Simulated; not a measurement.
**Run report: GeHBrCl$_{4}$, geometry relaxation**

- system: GeHBrCl$_{4}$
- method: RHF/def2-SVP

The input holds or restrains some coordinates. It belongs to a series of runs on one base structure; here: pulled along the bonds that form and break, towards end B.

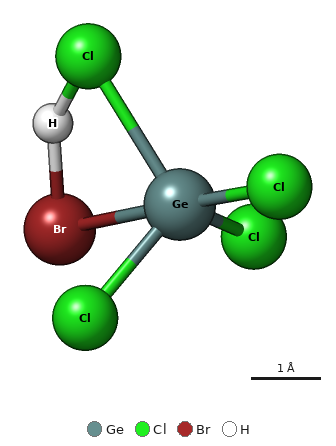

Figure 1. The input geometry (ball-and-stick view, seen at a tilt). Sticks mark near contacts.

**The input**
```yaml
crystal:
  periodic: [false, false, false]
  atoms:
    - { symbol: Ge, position_ang: [0.0, 0.0, 0.0] }
    - { symbol: Cl, position_ang: [0.0, 0.0, 2.57] }
    - { symbol: Cl, position_ang: [2.0935, 0.0, -0.7393] }
    - { symbol: Cl, position_ang: [-1.0456, 1.8115, -0.7393] }
    - { symbol: Cl, position_ang: [-1.0456, -1.8115, -0.7393] }
    - { symbol: Br, position_ang: [-2.5623, 0.0, 0.8514] }
    - { symbol: H, position_ang: [-1.4556, 0.0, 2.1355] }
basis:
  gaussian: { orbitals: def2-SVP }
hamiltonian:
  xc: hf
relax:
  f_tol: 0.15
  max_steps: 25
  restrain:
    - { distance: [0, 5], at: 2.4, k: 30.0 }
    - { distance: [6, 1], at: 1.37, k: 30.0 }
    - { distance: [0, 1], at: 3.42, k: 30.0 }
    - { distance: [6, 5], at: 2.75, k: 30.0 }
```

Hardware: 4 threads of Arm Neoverse V2, 24 GiB of memory available, shared host.

Run as:
```bash
dft run input.yaml --threads 4 --pin off --max-ram 5120MiB --backend cpu --events-out ev --progress --plain --runs-dir out
```

**What the program printed**
```
The last accepted step is kept in [file] (removed where the run ends without a failure and the disk answers)
Engine: dft, aarch64-unknown-linux-gnu
Functional definition: HF
  exchange = exact_x
  correlation = 0
1395 factors; integrals over basis functions are off by at most 3.4e-4 eV
mean field evaluation 1: about -176468.7007 eV, gradient 3.2e1 eV
mean field evaluation 2: about -176468.7704 eV, gradient 3.2e1 eV
mean field evaluation 4: about -176471.9005 eV, gradient 2.3e0 eV
mean field evaluation 8: about -176471.9276 eV, gradient 6.7e-4 eV
mean field -176471.92761363 eV, -6485.2237228323 hartree, gradient 1.4e-5 eV, S^2 0.000000; 0 other end points of the search recorded, 0 dependent functions left out
the calculation of the forces begins
reference -176471.92761363 eV, -6485.2237228323 hartree; 68, 68 occupied and 73, 73 virtual orbitals, 1395 factors
relax step   1: F+E_penalty+E_count = -176471.92761363 eV  Δ(F+E_penalty+E_count) = +0.000e0 eV  max|allowed force component| = 3.170e0 eV/Å  E_restraint = 29.21034445 eV  max|allowed force component, restraints' pulls added| = 2.462e1 eV/Å  Δτ_max = 0.0000 Å  (39 SCF iters, accepted)
  distance Ge 0 - Br 5 = 2.7000 Å
  distance H 6 - Cl 1 = 1.5191 Å
  distance Ge 0 - Cl 1 = 2.5700 Å
  distance H 6 - Br 5 = 1.6952 Å
these checks for a lower state are left out or cut short: starts, cluster_reference, orbital_swaps, neighbouring_geometries, increment
1395 factors; integrals over basis functions are off by at most 3.3e-4 eV
mean field evaluation 16: about -176471.8585 eV, gradient 3.9e-1 eV
mean field -176471.85899729 eV, -6485.2212012283 hartree, gradient 2.1e-5 eV, S^2 0.000000; 0 other end points of the search recorded, 0 dependent functions left out
[... from here on the field's lines of each further geometry are left out, up to the last ...]
relax step   2: F+E_penalty+E_count = -176471.85899729 eV  Δ(F+E_penalty+E_count) = +6.862e-2 eV  max|allowed force component| = 2.794e0 eV/Å  E_restraint = 12.82112690 eV  max|allowed force component, restraints' pulls added| = 1.726e1 eV/Å  Δτ_max = 0.1949 Å  (45 SCF iters, accepted)
relax step   3: F+E_penalty+E_count = -176472.19652262 eV  Δ(F+E_penalty+E_count) = -3.375e-1 eV  max|allowed force component| = 2.462e0 eV/Å  E_restraint = 3.99778503 eV  max|allowed force component, restraints' pulls added| = 8.752e0 eV/Å  Δτ_max = 0.1948 Å  (37 SCF iters, accepted)
relax step   4: F+E_penalty+E_count = -176473.42965887 eV  Δ(F+E_penalty+E_count) = -1.233e0 eV  max|allowed force component| = 2.150e0 eV/Å  E_restraint = 0.36817631 eV  max|allowed force component, restraints' pulls added| = 2.641e0 eV/Å  Δτ_max = 0.1989 Å  (37 SCF iters, accepted)
relax step   5: F+E_penalty+E_count = -176474.23527125 eV  Δ(F+E_penalty+E_count) = -8.056e-1 eV  max|allowed force component| = 1.912e0 eV/Å  E_restraint = 0.02655992 eV  max|allowed force component, restraints' pulls added| = 1.425e0 eV/Å  Δτ_max = 0.1940 Å  (35 SCF iters, accepted)
relax step   6: F+E_penalty+E_count = -176474.77719252 eV  Δ(F+E_penalty+E_count) = -5.419e-1 eV  max|allowed force component| = 1.862e0 eV/Å  E_restraint = 0.02066110 eV  max|allowed force component, restraints' pulls added| = 9.261e-1 eV/Å  Δτ_max = 0.1947 Å  (35 SCF iters, accepted)
relax step   7: F+E_penalty+E_count = -176475.17928305 eV  Δ(F+E_penalty+E_count) = -4.021e-1 eV  max|allowed force component| = 1.908e0 eV/Å  E_restraint = 0.02172128 eV  max|allowed force component, restraints' pulls added| = 9.575e-1 eV/Å  Δτ_max = 0.1987 Å  (33 SCF iters, accepted)
relax step   8: F+E_penalty+E_count = -176475.49360297 eV  Δ(F+E_penalty+E_count) = -3.143e-1 eV  max|allowed force component| = 1.802e0 eV/Å  E_restraint = 0.03346930 eV  max|allowed force component, restraints' pulls added| = 6.189e-1 eV/Å  Δτ_max = 0.2000 Å  (32 SCF iters, accepted)
relax step   9: F+E_penalty+E_count = -176475.66143094 eV  Δ(F+E_penalty+E_count) = -1.678e-1 eV  max|allowed force component| = 1.678e0 eV/Å  E_restraint = 0.05330929 eV  max|allowed force component, restraints' pulls added| = 3.012e-1 eV/Å  Δτ_max = 0.2000 Å  (32 SCF iters, accepted)
the calculation of the forces begins
reference -176475.68981494 eV, -6485.3619811801 hartree; 68, 68 occupied and 73, 73 virtual orbitals, 1399 factors
relax step  10: F+E_penalty+E_count = -176475.68981494 eV  Δ(F+E_penalty+E_count) = -2.838e-2 eV  max|allowed force component| = 1.561e0 eV/Å  E_restraint = 0.06798446 eV  max|allowed force component, restraints' pulls added| = 4.674e-2 eV/Å  Δτ_max = 0.0677 Å  (35 SCF iters, accepted)
```

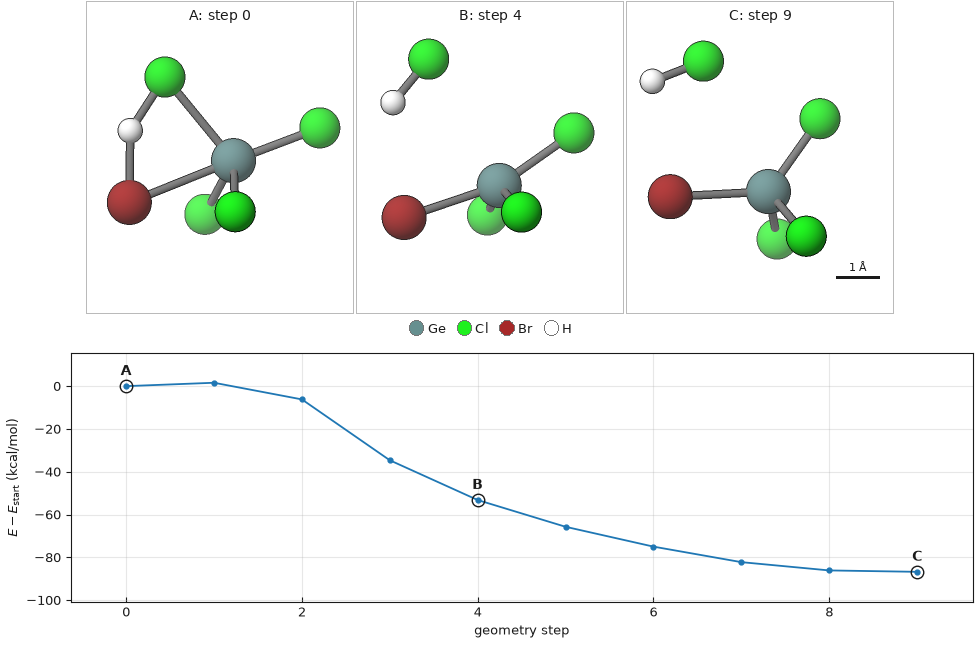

Figure 2. Frames of the restrained relaxation (ball-and-stick view, seen at a tilt) above the curves, on which the letters mark them (the first geometry is step 0 here and step 1 in the log).

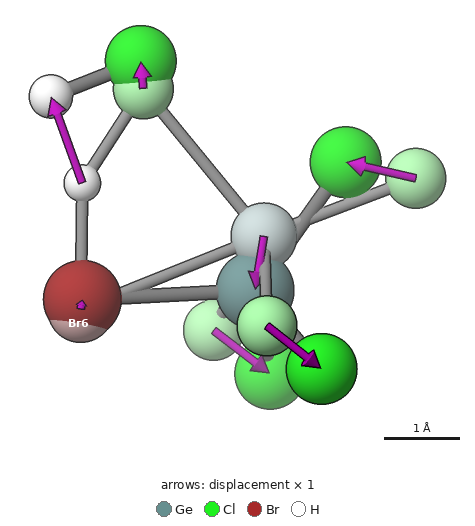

Figure 3. Start (faint) and end (solid) with the displacements as pink arrows, at true length (ball-and-stick view, seen at a tilt). The two geometries are laid on each other by the best rigid fit. The energy falls by 86.8 kcal/mol in 9 geometry steps. Largest force component: 3.2 eV/Å at the start, 1.6 eV/Å at the end. The atom that moves furthest after the best rigid fit is H7 (1.24 Å). Largest moves by element: H 1.24 Å, Cl 0.98 Å, Ge 0.74 Å, Br 0.14 Å. Among the contacts that change: Br6–H7 1.695 → 2.757 Å, Ge1–Cl2 2.570 → 3.450 Å, Ge1–Br6 2.700 → 2.368 Å, Cl2–H7 1.519 → 1.319 Å. Bonds break: Br6–H7 (1.70 → 2.76 Å), Ge1–Cl2 (2.57 → 3.45 Å). Among the angles that change: Cl3–Ge1–Br6 178.9° → 128.9°, Cl5–Ge1–Br6 70.0° → 103.5°, Cl4–Ge1–Br6 70.0° → 103.5°. (Atoms are counted from 1 in the order of the input.)

```
  distance Ge 0 - Br 5 = 2.3682 Å
  distance H 6 - Cl 1 = 1.3192 Å
  distance Ge 0 - Cl 1 = 3.4499 Å
  distance H 6 - Br 5 = 2.7570 Å
1399 factors; integrals over basis functions are off by at most 4.1e-4 eV
mean field -176475.68981494 eV, -6485.3619811801 hartree, gradient 2.8e-5 eV, S^2 0.000000; 1 other end points of the search recorded, 0 dependent functions left out
the calculation of the forces begins
reference -176475.68981494 eV, -6485.3619811801 hartree; 68, 68 occupied and 73, 73 virtual orbitals, 1399 factors
Total energy: -176475.68981494 eV, -6485.3619811801 hartree
Atom 0 at    -0.545268     0.000968    -0.480751 Å, force    -0.912840     0.003419    -0.273867 eV/Å
Atom 1 at     0.167698    -0.008747     2.894645 Å, force    -1.299676     0.009965     1.359056 eV/Å
Atom 2 at     1.504035     0.004988     0.080054 Å, force    -0.007808     0.000899    -0.039891 eV/Å
Atom 3 at    -0.794489     1.747903    -1.680656 Å, force    -0.004519     0.010890    -0.017197 eV/Å
Atom 4 at    -0.792188    -1.751345    -1.673049 Å, force    -0.003296    -0.011451    -0.014530 eV/Å
Atom 5 at    -2.465762     0.003873     0.904870 Å, force     0.666732     0.001414    -0.718542 eV/Å
Atom 6 at    -1.089626     0.002360     3.293887 Å, force     1.561407    -0.015135    -0.295029 eV/Å
Dipole moment:    -0.169736     0.001630     0.283180 e Å
```

**Trajectory as extended XYZ (Å, eV, eV/Å), 10 frames, from step=1 to step=10**
```
7
Properties=species:S:1:pos:R:3:forces:R:3 step=1 energy=-176471.92761
Ge    0.0000    0.0000    0.0000   -1.3891   0.0000  -0.7934
Cl    0.0000    0.0000    2.5700    1.5136   0.0000  -1.2780
Cl    2.0935    0.0000   -0.7393   -1.6144   0.0000   0.9849
Cl   -1.0456    1.8115   -0.7393    2.6468   0.2540  -0.7273
Cl   -1.0456   -1.8115   -0.7393    2.6468  -0.2540  -0.7273
Br   -2.5623    0.0000    0.8514   -2.5919   0.0000   3.1701
H    -1.4556    0.0000    2.1355   -1.2119   0.0000  -0.6289
7
Properties=species:S:1:pos:R:3:forces:R:3 step=2 energy=-176471.85900
Ge   -0.0910    0.0000   -0.1428   -1.2492   0.0000  -0.5910
Cl    0.0204    0.0000    2.7363   -1.2648   0.0000  -1.2859
Cl    2.0705    0.0000   -0.7288   -1.9621   0.0000   0.9863
Cl   -1.0225    1.8271   -0.7559    2.3790   1.1891  -1.2458
Cl   -1.0225   -1.8271   -0.7559    2.3790  -1.1891  -1.2458
Br   -2.6359    0.0000    0.6977   -1.6105   0.0000   2.7940
H    -1.3345    0.0000    2.2882    1.3287   0.0000   0.5881
7
Properties=species:S:1:pos:R:3:forces:R:3 step=3 energy=-176472.19652
Ge   -0.2011    0.0000   -0.2585   -0.3386   0.0000  -0.0592
Cl    0.0238    0.0000    2.8643   -0.4159   0.0000  -0.5402
Cl    2.0348    0.0000   -0.7134   -2.3823   0.0000   0.9250
Cl   -0.9923    1.8555   -0.7795    1.9663   2.1637  -1.6433
Cl   -0.9923   -1.8555   -0.7795    1.9663  -2.1637  -1.6433
Br   -2.6713    0.0000    0.5619   -1.2610   0.0000   2.4618
H    -1.2173    0.0000    2.4438    0.4651   0.0000   0.4992
7
Properties=species:S:1:pos:R:3:forces:R:3 step=4 energy=-176473.42966
Ge   -0.3587    0.0000   -0.3444   -0.2632   0.0000  -0.2040
Cl    0.0863    0.0000    2.9910   -0.3053   0.0000  -0.3287
Cl    1.8983    0.0000   -0.6668   -2.1501   0.0000   0.8021
Cl   -0.8971    1.9764   -0.8724    1.2861   1.0107  -1.0728
Cl   -0.8971   -1.9764   -0.8724    1.2861  -1.0107  -1.0728
Br   -2.6963    0.0000    0.4725   -0.1029   0.0000   1.5260
H    -1.1510    0.0000    2.6313    0.2494   0.0000   0.3501
7
Properties=species:S:1:pos:R:3:forces:R:3 step=5 energy=-176474.23527
Ge   -0.4557    0.0000   -0.3826   -0.5471   0.0000  -0.2784
Cl    0.1564    0.0000    2.9898   -1.9116   0.0000  -0.4707
Cl    1.7228    0.0000   -0.5841   -0.7513   0.0000   0.7128
Cl   -0.7865    2.0324   -0.9720    0.4461   0.2076  -0.6763
Cl   -0.7865   -2.0324   -0.9720    0.4461  -0.2076  -0.6763
Br   -2.7024    0.0000    0.5053    0.4577   0.0000   0.8502
H    -1.1638    0.0000    2.7545    1.8601   0.0000   0.5386
7
Properties=species:S:1:pos:R:3:forces:R:3 step=6 energy=-176474.77719
Ge   -0.5129    0.0000   -0.4479   -0.6518   0.0000   0.0142
Cl    0.1569    0.0000    2.9120   -1.7705   0.0000   0.1531
Cl    1.6385    0.0000   -0.4378   -0.1045   0.0000   0.6523
Cl   -0.7333    2.0327   -1.1376   -0.0667  -0.3007  -0.5318
Cl   -0.7333   -2.0327   -1.1376   -0.0667   0.3007  -0.5318
Br   -2.6545    0.0000    0.6391    0.7983   0.0000   0.1655
H    -1.1770    0.0000    2.9487    1.8618   0.0000   0.0785
7
Properties=species:S:1:pos:R:3:forces:R:3 step=7 energy=-176475.17928
Ge   -0.5327    0.0000   -0.4455   -0.7803   0.0000  -0.1323
Cl    0.1891    0.0000    2.9088   -1.8199   0.0000   0.4470
Cl    1.5956    0.0000   -0.2438   -0.0215   0.0000   0.5684
Cl   -0.7516    1.9552   -1.3125   -0.1053  -0.3106  -0.4187
Cl   -0.7516   -1.9552   -1.3125   -0.1053   0.3106  -0.4187
Br   -2.6241    0.0000    0.7184    0.9238   0.0000  -0.0209
H    -1.1404    0.0000    3.0262    1.9084   0.0000  -0.0247
7
Properties=species:S:1:pos:R:3:forces:R:3 step=8 energy=-176475.49360
Ge   -0.5292   -0.0001   -0.4546   -0.8837  -0.0013  -0.2113
Cl    0.1691   -0.0096    2.9121   -1.5905   0.0259   0.8248
Cl    1.5767    0.0016   -0.1256   -0.0581   0.0014   0.4598
Cl   -0.7749    1.8573   -1.4854   -0.0761  -0.1535  -0.2762
Cl   -0.7713   -1.8578   -1.4857   -0.0787   0.1542  -0.2747
Br   -2.5506   -0.0010    0.8108    0.8853   0.0008  -0.3088
H    -1.1353    0.0095    3.1674    1.8018  -0.0274  -0.2135
7
Properties=species:S:1:pos:R:3:forces:R:3 step=9 energy=-176475.66143
Ge   -0.5303   -0.0001   -0.4531   -1.0856   0.0057  -0.5613
Cl    0.1694   -0.0092    2.9225   -1.4204   0.0200   1.1497
Cl    1.5372    0.0030    0.0210   -0.0027  -0.0006   0.2024
Cl   -0.7978    1.7514   -1.6535    0.0116  -0.0373   0.0334
Cl   -0.7951   -1.7530   -1.6516    0.0119   0.0345   0.0343
Br   -2.4905    0.0004    0.8866    0.8077   0.0006  -0.5771
H    -1.1086    0.0075    3.2671    1.6776  -0.0230  -0.2813
7
Properties=species:S:1:pos:R:3:forces:R:3 step=10 energy=-176475.68981
Ge   -0.5453    0.0010   -0.4808   -0.9128   0.0034  -0.2739
Cl    0.1677   -0.0087    2.8946   -1.2997   0.0100   1.3591
Cl    1.5040    0.0050    0.0801   -0.0078   0.0009  -0.0399
Cl   -0.7945    1.7479   -1.6807   -0.0045   0.0109  -0.0172
Cl   -0.7922   -1.7513   -1.6730   -0.0033  -0.0115  -0.0145
Br   -2.4658    0.0039    0.9049    0.6667   0.0014  -0.7185
H    -1.0896    0.0024    3.2939    1.5614  -0.0151  -0.2950
```

**Key numbers**

| quantity | value |
| --- | --- |
| outcome | converged under the restraints of the input |
| total energy | −176475.6898 eV |
| mean-field energy | −176475.6898 eV |
| largest force (length of the vector) at the end, held atoms and coordinates included | 1.881 eV/Å |
| wall time | 20 s (CPU time 75 s) |
| peak memory | 0.46 GiB |
